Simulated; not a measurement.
# AlGaAs₂: zone-centre modes as displacements

AlGaAs₂ in the tetragonal space group P4̄m2. Drawn are three of the zone-centre modes. The arrows give direction and relative size of each atom's displacement. Modes computed with PBEsol by linear response (a plane-wave cutoff of 420 eV and 8 × 8 × 6 k-points), at the computed lattice constants.

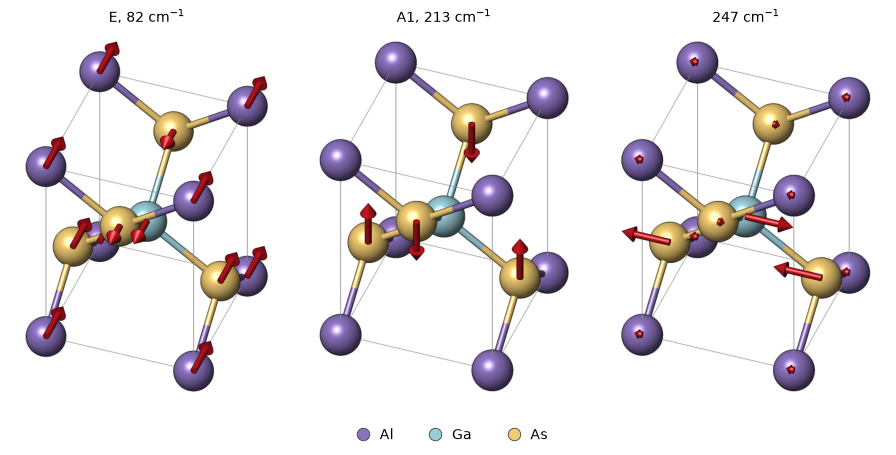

- The E mode at 82 cm⁻¹ is twofold, so the motion can also point elsewhere; in it As has 60 % of the kinetic energy.
- The A1 mode at 213 cm⁻¹: only As atoms move. It absorbs no infrared light.
- The mode at 247 cm⁻¹ is twofold, so the motion can also point elsewhere; in it As has 53 % of the kinetic energy. It absorbs infrared light.
- For polar vibrations these are the transverse frequencies; the longitudinal partner, which the crystal's own electric field lifts, lies higher.

The structure was drawn up for calculations; no measured crystal of this kind stands behind it.

The run (DFPT phonons, PBEsol, AlGaAs2, 4 atoms, k-mesh 8×8×6, cutoff 420 eV) took 1.8 min on 2 threads of AMD EPYC 9R45 (Zen 5), shared host.
